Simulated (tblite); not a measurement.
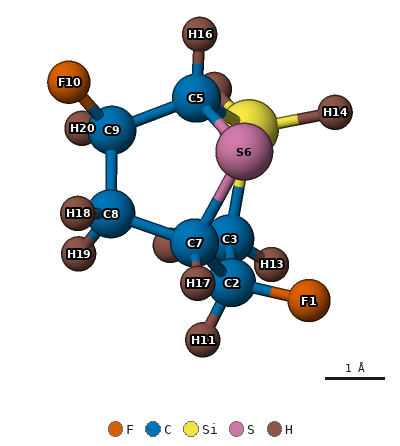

Fig. 1: The starting structure (ball-and-stick view, seen at a tilt; atoms are numbered from 1 in the order of the input). Bond lengths as drawn: C–C 1.52 to 1.55 Å, C–F 1.38 Å, C–H 1.08 to 1.11 Å, C–S 1.81 to 1.82 Å, C–Si 1.90 Å and H–Si 1.48 to 1.49 Å.

**C₆H₁₀F₂SSi: geometry relaxation**

C₆H₁₀F₂SSi, computed with GFN2-xTB geometry optimisation, gas phase (tblite 0.8.0).

It belongs to a series of runs on one base structure; here: constitutional isomer.

Input
```
{"job": {"kind": "relax", "xc": "GFN2-xTB", "basis": "xTB"}, "charge": 0, "multiplicity": 1}
F      2.412900    -0.917900     0.990300
C      1.443600    -0.905700     0.007100
C      1.512200     0.444600    -0.695600
Si     0.563100     1.855000     0.145000
C     -1.009900     1.009400     0.779900
S     -0.447700    -0.240800     1.966000
C      0.102000    -1.352100     0.631000
C     -1.072400    -1.260100    -0.332700
C     -1.686600     0.145700    -0.296000
F     -3.018500     0.023400     0.023500
H      1.758900    -1.676700    -0.706000
H      1.064500     0.332000    -1.697300
H      2.541400     0.755300    -0.820900
H      1.364300     2.455700     1.246800
H      0.230400     2.897800    -0.850900
H     -1.700100     1.718400     1.255900
H      0.210200    -2.363100     1.043100
H     -1.848000    -2.003900    -0.059200
H     -0.765600    -1.519500    -1.349400
H     -1.659900     0.613200    -1.283700
```

The first line tells a small driver script what to run in tblite; the rest is the geometry in Å.

Machine: 1 CPU thread, shared host.

Launched with:
```bash
OMP_NUM_THREADS=1 python <driver script> task.json out
```

What the program printed
```
step      E/eV     max force
  0    -881.42612    0.974
  1    -881.48285    0.597
  2    -881.51705    0.343
  3    -881.53534    0.348
  4    -881.55144    0.355
  5    -881.56015    0.268
  6    -881.56626    0.168
  7    -881.57069    0.193
  8    -881.57486    0.178
  9    -881.57828    0.137
 10    -881.58045    0.100
 11    -881.58172    0.075
 12    -881.58275    0.074
 13    -881.58380    0.070
 14    -881.58480    0.067
 15    -881.58558    0.067
 16    -881.58613    0.049
 17    -881.58654    0.047
 18    -881.58685    0.036
 19    -881.58706    0.034
 20    -881.58722    0.029
 21    -881.58736    0.026
 22    -881.58750    0.028
 23    -881.58761    0.024
 24    -881.58769    0.024
 25    -881.58777    0.025
 26    -881.58788    0.027
 27    -881.58803    0.034
 28    -881.58820    0.030
 29    -881.58836    0.029
 30    -881.58852    0.028
 31    -881.58868    0.032
 32    -881.58883    0.034
 33    -881.58896    0.026
 34    -881.58907    0.025
 35    -881.58919    0.023
 36    -881.58929    0.023
 37    -881.58936    0.017
 38    -881.58941    0.017
 39    -881.58945    0.016
 40    -881.58949    0.017
 41    -881.58954    0.016
 42    -881.58957    0.011
 43    -881.58959    0.010
```

Trajectory as extended XYZ (Å, eV, eV/Å), 5 of the 44 frames kept, from step=0 to step=43
```
20
Properties=species:S:1:pos:R:3:forces:R:3 step=0 energy=-881.42612
F     2.4129   -0.9179    0.9903   -0.0600  -0.0710   0.1350
C     1.4436   -0.9057    0.0071    0.1960  -0.1150   0.0600
C     1.5122    0.4446   -0.6956   -0.8830   0.1480  -0.3840
Si    0.5631    1.8550    0.1450    0.4410   0.6460   0.4190
C    -1.0099    1.0094    0.7799   -0.0970  -0.2380  -0.4770
S    -0.4477   -0.2408    1.9660    0.3950   0.0020   0.8820
C     0.1020   -1.3521    0.6310   -0.0430   0.5490  -0.0970
C    -1.0724   -1.2601   -0.3327   -0.1230  -0.5400  -0.4830
C    -1.6866    0.1457   -0.2960   -0.1170   0.1790   0.3040
F    -3.0185    0.0234    0.0235   -0.3470   0.0190  -0.1010
H     1.7589   -1.6767   -0.7060    0.0190  -0.2420  -0.0670
H     1.0645    0.3320   -1.6973    0.3180  -0.0850   0.2150
H     2.5414    0.7553   -0.8209    0.2120  -0.2710  -0.0660
H     1.3643    2.4557    1.2468   -0.3790  -0.2780  -0.2690
H     0.2304    2.8978   -0.8509    0.0020  -0.2100   0.0930
H    -1.7001    1.7184    1.2559    0.0730  -0.5060  -0.1130
H     0.2102   -2.3631    1.0431    0.0820   0.3010   0.0010
H    -1.8480   -2.0039   -0.0592    0.2890   0.4990   0.0610
H    -0.7656   -1.5195   -1.3494    0.0710   0.0500  -0.0380
H    -1.6599    0.6132   -1.2837   -0.0500   0.1650  -0.0750
20
Properties=species:S:1:pos:R:3:forces:R:3 step=11 energy=-881.58172
F     2.3980   -0.9129    1.0026    0.0310   0.0060  -0.0320
C     1.4483   -0.9052   -0.0003    0.0150  -0.0220  -0.0090
C     1.4946    0.4397   -0.7187    0.0000  -0.0310   0.0140
Si    0.5717    1.8599    0.1590   -0.0500  -0.0410  -0.0260
C    -1.0117    0.9910    0.7651   -0.0070  -0.0290   0.0580
S    -0.3577   -0.1988    1.9919   -0.0410   0.0420   0.0130
C     0.1081   -1.3042    0.6246    0.0130   0.0340   0.0320
C    -1.0629   -1.2427   -0.3528    0.0160   0.0300   0.0000
C    -1.6989    0.1559   -0.3028   -0.0190   0.0030   0.0220
F    -3.0440    0.0232   -0.0082   -0.0270  -0.0030  -0.0040
H     1.7510   -1.7062   -0.6932    0.0550  -0.0200  -0.0070
H     1.0792    0.3034   -1.7181    0.0190   0.0000   0.0070
H     2.5492    0.6893   -0.8445   -0.0420   0.0130  -0.0420
H     1.3053    2.4145    1.2867   -0.0180  -0.0360   0.0630
H     0.2217    2.8696   -0.8462    0.0100   0.0100  -0.0370
H    -1.7336    1.6285    1.2689    0.0260   0.0380  -0.0080
H     0.2266   -2.3002    1.0581   -0.0190   0.0150  -0.0110
H    -1.8270   -1.9565   -0.0393   -0.0020   0.0160  -0.0200
H    -0.7427   -1.5048   -1.3611    0.0020   0.0010  -0.0260
H    -1.6805    0.6670   -1.2747    0.0380  -0.0270   0.0110
20
Properties=species:S:1:pos:R:3:forces:R:3 step=22 energy=-881.58750
F     2.4160   -0.9063    0.9936   -0.0080   0.0170   0.0000
C     1.4578   -0.9080   -0.0010   -0.0110  -0.0110   0.0080
C     1.4905    0.4325   -0.7268   -0.0080  -0.0150   0.0030
Si    0.5644    1.8473    0.1558    0.0090   0.0000   0.0180
C    -1.0202    0.9933    0.7725   -0.0200   0.0000  -0.0190
S    -0.3597   -0.1904    1.9969   -0.0030  -0.0040  -0.0010
C     0.1144   -1.2955    0.6297   -0.0110   0.0000  -0.0070
C    -1.0566   -1.2327   -0.3511    0.0060  -0.0030  -0.0020
C    -1.7033    0.1606   -0.2977    0.0060  -0.0100  -0.0010
F    -3.0511    0.0209   -0.0180    0.0130   0.0020   0.0060
H     1.7636   -1.7147   -0.6875   -0.0050   0.0030   0.0010
H     1.0715    0.2893   -1.7237   -0.0040   0.0000   0.0110
H     2.5393    0.6959   -0.8648   -0.0010  -0.0020  -0.0190
H     1.2752    2.3754    1.3125    0.0110  -0.0050   0.0030
H     0.2326    2.8575   -0.8557    0.0060   0.0130  -0.0080
H    -1.7328    1.6435    1.2722   -0.0050   0.0030   0.0040
H     0.2211   -2.2919    1.0646    0.0090   0.0090  -0.0040
H    -1.8197   -1.9507   -0.0435    0.0190   0.0080  -0.0180
H    -0.7351   -1.4872   -1.3620    0.0010  -0.0020   0.0170
H    -1.6731    0.6717   -1.2690   -0.0050  -0.0030   0.0090
20
Properties=species:S:1:pos:R:3:forces:R:3 step=32 energy=-881.58883
F     2.4134   -0.8874    0.9993   -0.0010   0.0150  -0.0010
C     1.4563   -0.9030    0.0043   -0.0060  -0.0150   0.0040
C     1.4801    0.4301   -0.7328   -0.0010  -0.0090   0.0070
Si    0.5695    1.8467    0.1626    0.0080   0.0000  -0.0010
C    -1.0227    0.9968    0.7707   -0.0040   0.0010  -0.0340
S    -0.3698   -0.1872    1.9984    0.0120  -0.0130   0.0010
C     0.1136   -1.2917    0.6338   -0.0090  -0.0070   0.0030
C    -1.0498   -1.2313   -0.3557    0.0040   0.0020   0.0080
C    -1.7027    0.1598   -0.2984    0.0020  -0.0170  -0.0090
F    -3.0480    0.0126   -0.0106    0.0050   0.0020  -0.0080
H     1.7634   -1.7148   -0.6749    0.0180  -0.0030  -0.0040
H     1.0403    0.2809   -1.7197    0.0000   0.0000   0.0090
H     2.5265    0.6894   -0.8943   -0.0020   0.0060  -0.0090
H     1.2880    2.3526    1.3255   -0.0050  -0.0020  -0.0150
H     0.2573    2.8630   -0.8504   -0.0050   0.0110   0.0210
H    -1.7384    1.6479    1.2659    0.0090  -0.0040  -0.0020
H     0.2244   -2.2873    1.0689   -0.0140   0.0010   0.0070
H    -1.8110   -1.9564   -0.0613    0.0090   0.0140  -0.0040
H    -0.7160   -1.4803   -1.3642   -0.0110   0.0170   0.0160
H    -1.6797    0.6703   -1.2702   -0.0080   0.0010   0.0120
20
Properties=species:S:1:pos:R:3:forces:R:3 step=43 energy=-881.58959
F     2.4111   -0.8697    1.0068   -0.0060   0.0010   0.0000
C     1.4577   -0.9036    0.0087   -0.0010   0.0060  -0.0020
C     1.4726    0.4251   -0.7375    0.0020   0.0030  -0.0010
Si    0.5736    1.8452    0.1643    0.0010  -0.0030  -0.0050
C    -1.0222    0.9975    0.7659    0.0060   0.0010   0.0010
S    -0.3705   -0.1856    1.9970   -0.0090   0.0030  -0.0010
C     0.1134   -1.2930    0.6352    0.0020   0.0040   0.0020
C    -1.0460   -1.2303   -0.3587    0.0000   0.0020   0.0040
C    -1.7031    0.1582   -0.3005    0.0020   0.0030   0.0030
F    -3.0471    0.0073   -0.0086    0.0010   0.0000   0.0000
H     1.7754   -1.7178   -0.6633    0.0040   0.0020   0.0060
H     1.0191    0.2709   -1.7172    0.0020  -0.0020   0.0020
H     2.5163    0.6847   -0.9152    0.0000   0.0000  -0.0020
H     1.2971    2.3407    1.3280   -0.0020  -0.0050  -0.0050
H     0.2657    2.8790   -0.8320   -0.0020  -0.0050   0.0040
H    -1.7364    1.6508    1.2600    0.0020  -0.0070   0.0000
H     0.2183   -2.2874    1.0741    0.0030  -0.0010  -0.0070
H    -1.8066   -1.9581   -0.0711   -0.0030   0.0000  -0.0020
H    -0.7076   -1.4723   -1.3667   -0.0050  -0.0020   0.0020
H    -1.6861    0.6691   -1.2719    0.0030   0.0010   0.0020
```

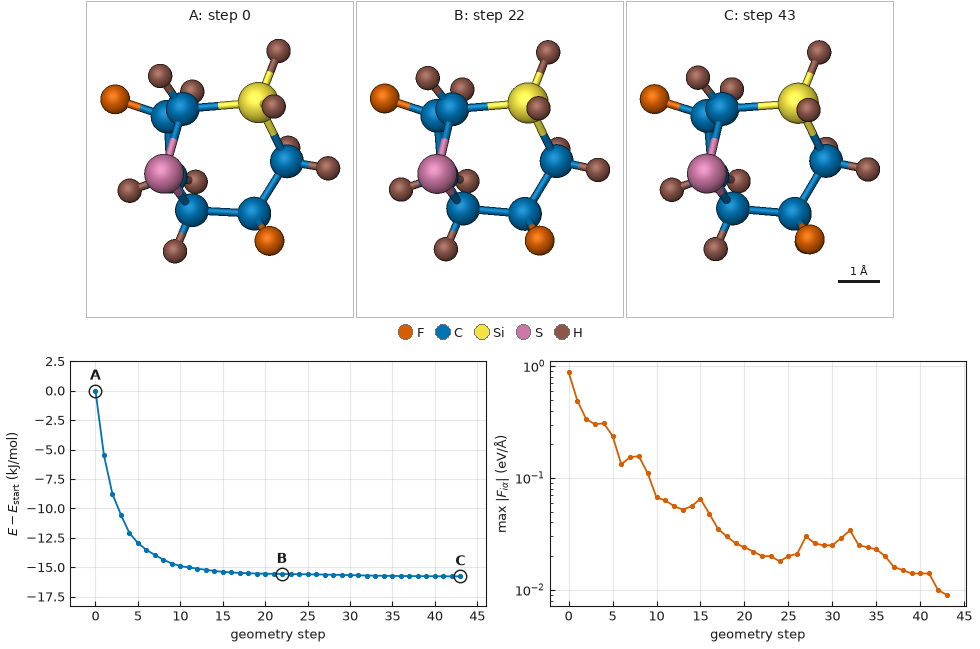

Fig. 2: Frames of the relaxation (ball-and-stick view, seen at a tilt) above the curves, on which the letters mark them (steps are counted from 0).

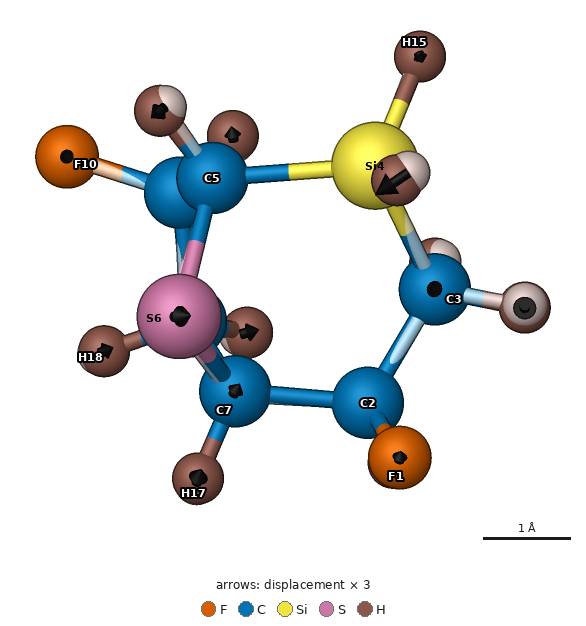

Fig. 3: Start (faint) and end (solid) with the displacements as black arrows, magnified 3 times (ball-and-stick view, seen at a tilt). The two geometries are laid on each other by the best rigid fit. Over 43 geometry steps the energy falls by 15.8 kJ/mol. Largest force component: 0.88 eV/Å at the start, 0.009 eV/Å at the end. The atom that moves furthest after the best rigid fit is H14 (0.16 Å). Largest moves by element: H 0.16 Å, S 0.10 Å, C 0.06 Å, F 0.05 Å, Si 0.02 Å. Among the contacts that change: Si4–H14 1.489 → 1.457 Å, C5–C9 1.537 → 1.518 Å, C8–H18 1.109 → 1.091 Å, C5–S6 1.813 → 1.828 Å. Among the angles that change: H14–Si4–H15 109.6° → 114.0°, S6–C5–C9 101.9° → 106.0°, Si4–C5–S6 105.6° → 101.7°. (Atoms are counted from 1 in the order of the input.)

Results in brief

| quantity | value |
| --- | --- |
| outcome | converged |
| total energy | −881.5896 eV |
| wall time | 0.72 s |
| peak memory | 0.18 GiB |

Hardware: one thread of Arm Neoverse N1. The machine was shared with other jobs.
